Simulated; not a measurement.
**Run report: CH$_{8}$FNOSi, molecular dynamics (part 1 of 3)**

The run: molecular dynamics of CH$_{8}$FNOSi. Method and program: RKS PBE-D4/6-31G*.

It belongs to a series of runs on one base structure; here: dynamics from the highest image of the converged band.

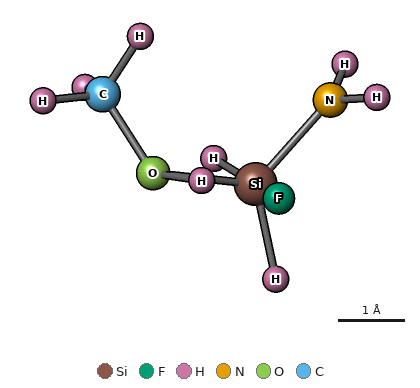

*The starting structure (ball-and-stick view, seen at a tilt).*

Bond lengths as drawn: C–H 1.10 Å, C–O 1.44 Å, H–N 1.02 Å, H–O 1.17 Å, H–Si 1.49 to 1.52 Å, N–Si 1.72 Å and O–Si 1.85 Å.

Input file
```yaml
crystal:
  periodic: [false, false, false]
  atoms:
    - { symbol: Si, position_ang: [-0.939037, -0.561842, 0.014206] }
    - { symbol: F, position_ang: [0.00385, -1.088252, -1.679001] }
    - { symbol: H, position_ang: [-1.574455, -1.914624, -0.003835] }
    - { symbol: H, position_ang: [-1.224562, -0.021092, 1.406641] }
    - { symbol: "N", position_ang: [-1.449807, 0.822117, -0.878188] }
    - { symbol: H, position_ang: [0.868521, -0.953571, -0.834164] }
    - { symbol: O, position_ang: [0.868152, -0.774784, 0.324097] }
    - { symbol: C, position_ang: [1.60482, 0.33079, 0.881783] }
    - { symbol: H, position_ang: [-2.023702, 1.536406, -0.435018] }
    - { symbol: H, position_ang: [-1.502345, 0.818628, -1.894816] }
    - { symbol: H, position_ang: [2.645318, 0.005352, 1.034094] }
    - { symbol: H, position_ang: [1.149631, 0.591799, 1.849918] }
    - { symbol: H, position_ang: [1.573619, 1.208972, 0.214186] }
basis:
  gaussian: { orbitals: "6-31G*" }
hamiltonian:
  xc: pbe
  dispersion: d4
md:
  timestep: 0.5
  n_steps: 200
  ensemble: nve
  temperature: 300.0
  initial_velocities: maxwell_boltzmann
  seed: 8314
```

Command:
```bash
dft run input.yaml --threads 2 --pin off --max-ram 3072MiB --backend cpu --events-out ev --progress --plain --runs-dir out
```

Output
```
Engine: dft, x86_64-unknown-linux-gnu
Functional definition: PBE
  parameter kappa = 0.804
  parameter beta = 0.06672455060314922
  exchange = pbe_x(kappa = kappa, mu = beta*pi^2/3)
  correlation = pbe_c(beta = beta)
1180 factors; their error is unknown
mean field evaluation 1: about -15275.6980 eV, gradient 7.6e1 eV
mean field evaluation 2: about -15247.8079 eV, gradient 1.3e2 eV
mean field evaluation 4: about -15286.6227 eV, gradient 9.0e0 eV
mean field evaluation 8: about -15286.7723 eV, gradient 2.2e-1 eV
mean field evaluation 16: about -15286.6939 eV, gradient 2.4e-4 eV
mean field -15286.69388926 eV, -561.7756387372 hartree, gradient 1.6e-5 eV, S^2 0.000000; 0 other end points of the search recorded, 0 dependent functions left out
the calculation of the forces begins
reference -15286.69392038 eV, -561.7756398808 hartree; 26, 26 occupied and 69, 69 virtual orbitals, 1180 factors
md step     0: t =     0.00 fs  T =   300.0 K  F+E_penalty+E_count = -15286.93410479 eV  E_kin = 0.426558 eV  conserved = -15286.50754679 eV  (28 SCF iters)
these checks for a lower state are left out or cut short: starts, cluster_reference, orbital_swaps, neighbouring_geometries, increment
1180 factors; their error is unknown
mean field -15286.68759923 eV, -561.7754075826 hartree, gradient 9.6e-6 eV, S^2 0.000000; 0 other end points of the search recorded, 0 dependent functions left out
the calculation of the forces begins
reference -15286.68763031 eV, -561.7754087249 hartree; 26, 26 occupied and 69, 69 virtual orbitals, 1180 factors
md step     1: t =     0.50 fs  T =   295.8 K  F+E_penalty+E_count = -15286.92801115 eV  E_kin = 0.420539 eV  conserved = -15286.50747229 eV  (29 SCF iters)
[... from here on the SCF iterations and repeated set-up lines of each step are left out, up to the last step ...]
md step     2: t =     1.00 fs  T =   283.7 K  F+E_penalty+E_count = -15286.91071059 eV  E_kin = 0.403430 eV  conserved = -15286.50728033 eV  (30 SCF iters)
md step     3: t =     1.50 fs  T =   266.0 K  F+E_penalty+E_count = -15286.88517884 eV  E_kin = 0.378155 eV  conserved = -15286.50702346 eV  (31 SCF iters)
md step     4: t =     2.00 fs  T =   245.2 K  F+E_penalty+E_count = -15286.85540216 eV  E_kin = 0.348627 eV  conserved = -15286.50677467 eV  (30 SCF iters)
md step     5: t =     2.50 fs  T =   224.1 K  F+E_penalty+E_count = -15286.82525852 eV  E_kin = 0.318665 eV  conserved = -15286.50659397 eV  (30 SCF iters)
md step     6: t =     3.00 fs  T =   204.7 K  F+E_penalty+E_count = -15286.79759122 eV  E_kin = 0.291088 eV  conserved = -15286.50650353 eV  (31 SCF iters)
md step     7: t =     3.50 fs  T =   188.0 K  F+E_penalty+E_count = -15286.77385036 eV  E_kin = 0.267364 eV  conserved = -15286.50648683 eV  (31 SCF iters)
md step     8: t =     4.00 fs  T =   174.3 K  F+E_penalty+E_count = -15286.75433480 eV  E_kin = 0.247828 eV  conserved = -15286.50650683 eV  (32 SCF iters)
md step     9: t =     4.50 fs  T =   163.3 K  F+E_penalty+E_count = -15286.73875593 eV  E_kin = 0.232226 eV  conserved = -15286.50652956 eV  (31 SCF iters)
md step    10: t =     5.00 fs  T =   154.9 K  F+E_penalty+E_count = -15286.72676155 eV  E_kin = 0.220223 eV  conserved = -15286.50653881 eV  (31 SCF iters)
md step    11: t =     5.50 fs  T =   148.9 K  F+E_penalty+E_count = -15286.71819980 eV  E_kin = 0.211664 eV  conserved = -15286.50653570 eV  (31 SCF iters)
md step    12: t =     6.00 fs  T =   145.3 K  F+E_penalty+E_count = -15286.71310865 eV  E_kin = 0.206577 eV  conserved = -15286.50653182 eV  (31 SCF iters)
md step    13: t =     6.50 fs  T =   144.2 K  F+E_penalty+E_count = -15286.71153547 eV  E_kin = 0.204995 eV  conserved = -15286.50654097 eV  (32 SCF iters)
md step    14: t =     7.00 fs  T =   145.4 K  F+E_penalty+E_count = -15286.71331649 eV  E_kin = 0.206743 eV  conserved = -15286.50657302 eV  (32 SCF iters)
md step    15: t =     7.50 fs  T =   148.6 K  F+E_penalty+E_count = -15286.71791822 eV  E_kin = 0.211288 eV  conserved = -15286.50662978 eV  (31 SCF iters)
md step    16: t =     8.00 fs  T =   153.1 K  F+E_penalty+E_count = -15286.72440806 eV  E_kin = 0.217704 eV  conserved = -15286.50670371 eV  (32 SCF iters)
md step    17: t =     8.50 fs  T =   158.1 K  F+E_penalty+E_count = -15286.73158465 eV  E_kin = 0.224807 eV  conserved = -15286.50677720 eV  (32 SCF iters)
md step    18: t =     9.00 fs  T =   162.8 K  F+E_penalty+E_count = -15286.73826366 eV  E_kin = 0.231437 eV  conserved = -15286.50682634 eV  (30 SCF iters)
md step    19: t =     9.50 fs  T =   166.6 K  F+E_penalty+E_count = -15286.74365470 eV  E_kin = 0.236824 eV  conserved = -15286.50683056 eV  (32 SCF iters)
md step    20: t =    10.00 fs  T =   169.4 K  F+E_penalty+E_count = -15286.74769010 eV  E_kin = 0.240908 eV  conserved = -15286.50678198 eV  (32 SCF iters)
md step    21: t =    10.50 fs  T =   171.9 K  F+E_penalty+E_count = -15286.75113449 eV  E_kin = 0.244439 eV  conserved = -15286.50669588 eV  (31 SCF iters)
md step    22: t =    11.00 fs  T =   174.9 K  F+E_penalty+E_count = -15286.75533482 eV  E_kin = 0.248725 eV  conserved = -15286.50660987 eV  (31 SCF iters)
md step    23: t =    11.50 fs  T =   179.4 K  F+E_penalty+E_count = -15286.76163446 eV  E_kin = 0.255065 eV  conserved = -15286.50656911 eV  (31 SCF iters)
md step    24: t =    12.00 fs  T =   185.7 K  F+E_penalty+E_count = -15286.77068494 eV  E_kin = 0.264083 eV  conserved = -15286.50660204 eV  (30 SCF iters)
md step    25: t =    12.50 fs  T =   193.6 K  F+E_penalty+E_count = -15286.78200910 eV  E_kin = 0.275304 eV  conserved = -15286.50670547 eV  (30 SCF iters)
md step    26: t =    13.00 fs  T =   202.0 K  F+E_penalty+E_count = -15286.79405353 eV  E_kin = 0.287207 eV  conserved = -15286.50684608 eV  (31 SCF iters)
md step    27: t =    13.50 fs  T =   209.4 K  F+E_penalty+E_count = -15286.80469768 eV  E_kin = 0.297718 eV  conserved = -15286.50697985 eV  (31 SCF iters)
md step    28: t =    14.00 fs  T =   214.4 K  F+E_penalty+E_count = -15286.81193868 eV  E_kin = 0.304866 eV  conserved = -15286.50707266 eV  (30 SCF iters)
md step    29: t =    14.50 fs  T =   216.1 K  F+E_penalty+E_count = -15286.81444071 eV  E_kin = 0.307330 eV  conserved = -15286.50711060 eV  (30 SCF iters)
md step    30: t =    15.00 fs  T =   214.3 K  F+E_penalty+E_count = -15286.81178680 eV  E_kin = 0.304693 eV  conserved = -15286.50709352 eV  (31 SCF iters)
md step    31: t =    15.50 fs  T =   209.2 K  F+E_penalty+E_count = -15286.80447875 eV  E_kin = 0.297450 eV  conserved = -15286.50702920 eV  (30 SCF iters)
md step    32: t =    16.00 fs  T =   201.8 K  F+E_penalty+E_count = -15286.79380545 eV  E_kin = 0.286881 eV  conserved = -15286.50692431 eV  (30 SCF iters)
md step    33: t =    16.50 fs  T =   193.3 K  F+E_penalty+E_count = -15286.78168674 eV  E_kin = 0.274899 eV  conserved = -15286.50678820 eV  (32 SCF iters)
md step    34: t =    17.00 fs  T =   185.6 K  F+E_penalty+E_count = -15286.77046960 eV  E_kin = 0.263829 eV  conserved = -15286.50664059 eV  (31 SCF iters)
md step    35: t =    17.50 fs  T =   180.1 K  F+E_penalty+E_count = -15286.76257778 eV  E_kin = 0.256061 eV  conserved = -15286.50651717 eV  (31 SCF iters)
md step    36: t =    18.00 fs  T =   178.3 K  F+E_penalty+E_count = -15286.75995678 eV  E_kin = 0.253496 eV  conserved = -15286.50646082 eV  (31 SCF iters)
md step    37: t =    18.50 fs  T =   180.7 K  F+E_penalty+E_count = -15286.76345439 eV  E_kin = 0.256956 eV  conserved = -15286.50649809 eV  (31 SCF iters)
md step    38: t =    19.00 fs  T =   187.0 K  F+E_penalty+E_count = -15286.77246840 eV  E_kin = 0.265851 eV  conserved = -15286.50661732 eV  (30 SCF iters)
md step    39: t =    19.50 fs  T =   195.8 K  F+E_penalty+E_count = -15286.78514972 eV  E_kin = 0.278377 eV  conserved = -15286.50677291 eV  (31 SCF iters)
md step    40: t =    20.00 fs  T =   205.5 K  F+E_penalty+E_count = -15286.79909878 eV  E_kin = 0.292188 eV  conserved = -15286.50691114 eV  (32 SCF iters)
md step    41: t =    20.50 fs  T =   214.6 K  F+E_penalty+E_count = -15286.81215073 eV  E_kin = 0.305147 eV  conserved = -15286.50700375 eV  (31 SCF iters)
md step    42: t =    21.00 fs  T =   222.1 K  F+E_penalty+E_count = -15286.82280043 eV  E_kin = 0.315746 eV  conserved = -15286.50705429 eV  (31 SCF iters)
md step    43: t =    21.50 fs  T =   227.2 K  F+E_penalty+E_count = -15286.83016949 eV  E_kin = 0.323089 eV  conserved = -15286.50708014 eV  (32 SCF iters)
md step    44: t =    22.00 fs  T =   229.8 K  F+E_penalty+E_count = -15286.83377699 eV  E_kin = 0.326690 eV  conserved = -15286.50708722 eV  (31 SCF iters)
md step    45: t =    22.50 fs  T =   229.6 K  F+E_penalty+E_count = -15286.83345905 eV  E_kin = 0.326394 eV  conserved = -15286.50706470 eV  (32 SCF iters)
md step    46: t =    23.00 fs  T =   226.8 K  F+E_penalty+E_count = -15286.82953734 eV  E_kin = 0.322542 eV  conserved = -15286.50699549 eV  (31 SCF iters)
md step    47: t =    23.50 fs  T =   222.4 K  F+E_penalty+E_count = -15286.82307013 eV  E_kin = 0.316195 eV  conserved = -15286.50687500 eV  (31 SCF iters)
md step    48: t =    24.00 fs  T =   217.5 K  F+E_penalty+E_count = -15286.81591956 eV  E_kin = 0.309200 eV  conserved = -15286.50671951 eV  (31 SCF iters)
md step    49: t =    24.50 fs  T =   213.8 K  F+E_penalty+E_count = -15286.81049340 eV  E_kin = 0.303929 eV  conserved = -15286.50656458 eV  (31 SCF iters)
md step    50: t =    25.00 fs  T =   212.9 K  F+E_penalty+E_count = -15286.80919442 eV  E_kin = 0.302742 eV  conserved = -15286.50645289 eV  (31 SCF iters)
md step    51: t =    25.50 fs  T =   216.1 K  F+E_penalty+E_count = -15286.81374903 eV  E_kin = 0.307324 eV  conserved = -15286.50642461 eV  (32 SCF iters)
md step    52: t =    26.00 fs  T =   223.7 K  F+E_penalty+E_count = -15286.82460684 eV  E_kin = 0.318106 eV  conserved = -15286.50650089 eV  (32 SCF iters)
md step    53: t =    26.50 fs  T =   234.9 K  F+E_penalty+E_count = -15286.84061889 eV  E_kin = 0.333942 eV  conserved = -15286.50667669 eV  (30 SCF iters)
md step    54: t =    27.00 fs  T =   247.7 K  F+E_penalty+E_count = -15286.85914791 eV  E_kin = 0.352237 eV  conserved = -15286.50691096 eV  (31 SCF iters)
md step    55: t =    27.50 fs  T =   260.0 K  F+E_penalty+E_count = -15286.87673859 eV  E_kin = 0.369613 eV  conserved = -15286.50712579 eV  (32 SCF iters)
md step    56: t =    28.00 fs  T =   269.5 K  F+E_penalty+E_count = -15286.89034208 eV  E_kin = 0.383121 eV  conserved = -15286.50722070 eV  (31 SCF iters)
md step    57: t =    28.50 fs  T =   275.5 K  F+E_penalty+E_count = -15286.89882102 eV  E_kin = 0.391703 eV  conserved = -15286.50711830 eV  (31 SCF iters)
md step    58: t =    29.00 fs  T =   279.4 K  F+E_penalty+E_count = -15286.90403782 eV  E_kin = 0.397210 eV  conserved = -15286.50682819 eV  (30 SCF iters)
md step    59: t =    29.50 fs  T =   284.2 K  F+E_penalty+E_count = -15286.91058943 eV  E_kin = 0.404103 eV  conserved = -15286.50648665 eV  (32 SCF iters)
md step    60: t =    30.00 fs  T =   293.6 K  F+E_penalty+E_count = -15286.92369575 eV  E_kin = 0.417391 eV  conserved = -15286.50630463 eV  (32 SCF iters)
md step    61: t =    30.50 fs  T =   309.2 K  F+E_penalty+E_count = -15286.94606794 eV  E_kin = 0.439639 eV  conserved = -15286.50642894 eV  (32 SCF iters)
md step    62: t =    31.00 fs  T =   329.8 K  F+E_penalty+E_count = -15286.97576797 eV  E_kin = 0.468940 eV  conserved = -15286.50682790 eV  (32 SCF iters, 3 dispersion substeps)
md step    63: t =    31.50 fs  T =   351.2 K  F+E_penalty+E_count = -15287.00666147 eV  E_kin = 0.499343 eV  conserved = -15286.50731862 eV  (32 SCF iters, 3 dispersion substeps)
md step    64: t =    32.00 fs  T =   368.1 K  F+E_penalty+E_count = -15287.03112177 eV  E_kin = 0.523427 eV  conserved = -15286.50769516 eV  (32 SCF iters, 3 dispersion substeps)
md step    65: t =    32.50 fs  T =   376.5 K  F+E_penalty+E_count = -15287.04315425 eV  E_kin = 0.535316 eV  conserved = -15286.50783786 eV  (31 SCF iters, 3 dispersion substeps)
md step    66: t =    33.00 fs  T =   374.6 K  F+E_penalty+E_count = -15287.04031669 eV  E_kin = 0.532583 eV  conserved = -15286.50773391 eV  (31 SCF iters, 3 dispersion substeps)
md step    67: t =    33.50 fs  T =   363.3 K  F+E_penalty+E_count = -15287.02401602 eV  E_kin = 0.516570 eV  conserved = -15286.50744553 eV  (32 SCF iters, 3 dispersion substeps)
md step    68: t =    34.00 fs  T =   345.7 K  F+E_penalty+E_count = -15286.99862240 eV  E_kin = 0.491557 eV  conserved = -15286.50706491 eV  (32 SCF iters, 3 dispersion substeps)
md step    69: t =    34.50 fs  T =   325.9 K  F+E_penalty+E_count = -15286.97005097 eV  E_kin = 0.463366 eV  conserved = -15286.50668472 eV  (31 SCF iters, 3 dispersion substeps)
md step    70: t =    35.00 fs  T =   308.0 K  F+E_penalty+E_count = -15286.94428634 eV  E_kin = 0.437905 eV  conserved = -15286.50638142 eV  (32 SCF iters, 3 dispersion substeps)
md step    71: t =    35.50 fs  T =   295.3 K  F+E_penalty+E_count = -15286.92613708 eV  E_kin = 0.419930 eV  conserved = -15286.50620728 eV  (31 SCF iters, 3 dispersion substeps)
md step    72: t =    36.00 fs  T =   289.9 K  F+E_penalty+E_count = -15286.91838180 eV  E_kin = 0.412197 eV  conserved = -15286.50618518 eV  (32 SCF iters, 3 dispersion substeps)
md step    73: t =    36.50 fs  T =   291.9 K  F+E_penalty+E_count = -15286.92139194 eV  E_kin = 0.415085 eV  conserved = -15286.50630713 eV  (32 SCF iters, 3 dispersion substeps)
md step    74: t =    37.00 fs  T =   300.1 K  F+E_penalty+E_count = -15286.93324154 eV  E_kin = 0.426699 eV  conserved = -15286.50654207 eV  (32 SCF iters, 3 dispersion substeps)
md step    75: t =    37.50 fs  T =   311.8 K  F+E_penalty+E_count = -15286.95021776 eV  E_kin = 0.443375 eV  conserved = -15286.50684303 eV  (32 SCF iters, 3 dispersion substeps)
md step    76: t =    38.00 fs  T =   323.8 K  F+E_penalty+E_count = -15286.96760346 eV  E_kin = 0.460448 eV  conserved = -15286.50715538 eV  (32 SCF iters, 3 dispersion substeps)
md step    77: t =    38.50 fs  T =   332.8 K  F+E_penalty+E_count = -15286.98059545 eV  E_kin = 0.473175 eV  conserved = -15286.50742091 eV  (29 SCF iters, 3 dispersion substeps)
md step    78: t =    39.00 fs  T =   336.0 K  F+E_penalty+E_count = -15286.98528618 eV  E_kin = 0.477713 eV  conserved = -15286.50757338 eV  (32 SCF iters, 3 dispersion substeps)
md step    79: t =    39.50 fs  T =   332.1 K  F+E_penalty+E_count = -15286.97973127 eV  E_kin = 0.472192 eV  conserved = -15286.50753894 eV  (31 SCF iters, 3 dispersion substeps)
md step    80: t =    40.00 fs  T =   322.0 K  F+E_penalty+E_count = -15286.96506372 eV  E_kin = 0.457805 eV  conserved = -15286.50725879 eV  (31 SCF iters, 3 dispersion substeps)
md step    81: t =    40.50 fs  T =   309.1 K  F+E_penalty+E_count = -15286.94623449 eV  E_kin = 0.439473 eV  conserved = -15286.50676102 eV  (32 SCF iters, 3 dispersion substeps)
md step    82: t =    41.00 fs  T =   299.0 K  F+E_penalty+E_count = -15286.93133368 eV  E_kin = 0.425098 eV  conserved = -15286.50623575 eV  (31 SCF iters, 3 dispersion substeps)
md step    83: t =    41.50 fs  T =   297.2 K  F+E_penalty+E_count = -15286.92854822 eV  E_kin = 0.422562 eV  conserved = -15286.50598628 eV  (32 SCF iters, 3 dispersion substeps)
md step    84: t =    42.00 fs  T =   306.3 K  F+E_penalty+E_count = -15286.94165478 eV  E_kin = 0.435450 eV  conserved = -15286.50620436 eV  (31 SCF iters, 3 dispersion substeps)
md step    85: t =    42.50 fs  T =   323.9 K  F+E_penalty+E_count = -15286.96729692 eV  E_kin = 0.460524 eV  conserved = -15286.50677322 eV  (32 SCF iters, 3 dispersion substeps)
md step    86: t =    43.00 fs  T =   344.2 K  F+E_penalty+E_count = -15286.99673147 eV  E_kin = 0.489378 eV  conserved = -15286.50735319 eV  (31 SCF iters, 3 dispersion substeps)
md step    87: t =    43.50 fs  T =   360.9 K  F+E_penalty+E_count = -15287.02082322 eV  E_kin = 0.513162 eV  conserved = -15286.50766074 eV  (31 SCF iters, 3 dispersion substeps)
md step    88: t =    44.00 fs  T =   370.5 K  F+E_penalty+E_count = -15287.03437642 eV  E_kin = 0.526745 eV  conserved = -15286.50763151 eV  (30 SCF iters, 3 dispersion substeps)
md step    89: t =    44.50 fs  T =   372.7 K  F+E_penalty+E_count = -15287.03732111 eV  E_kin = 0.529945 eV  conserved = -15286.50737631 eV  (29 SCF iters, 3 dispersion substeps)
md step    90: t =    45.00 fs  T =   370.1 K  F+E_penalty+E_count = -15287.03321561 eV  E_kin = 0.526161 eV  conserved = -15286.50705465 eV  (30 SCF iters, 3 dispersion substeps)
md step    91: t =    45.50 fs  T =   365.8 K  F+E_penalty+E_count = -15287.02685932 eV  E_kin = 0.520071 eV  conserved = -15286.50678826 eV  (30 SCF iters, 3 dispersion substeps)
md step    92: t =    46.00 fs  T =   362.7 K  F+E_penalty+E_count = -15287.02236647 eV  E_kin = 0.515731 eV  conserved = -15286.50663508 eV  (30 SCF iters, 3 dispersion substeps)
```

Cost: the PBE-D4/6-31G* dynamics run behind this (13 atoms in its input) needed 4 min of wall time on 2 threads of Intel Xeon Platinum 8581C (Emerald Rapids), with a peak memory of 0.16 GiB. The host was shared, so the time is rough. The program was a development build.
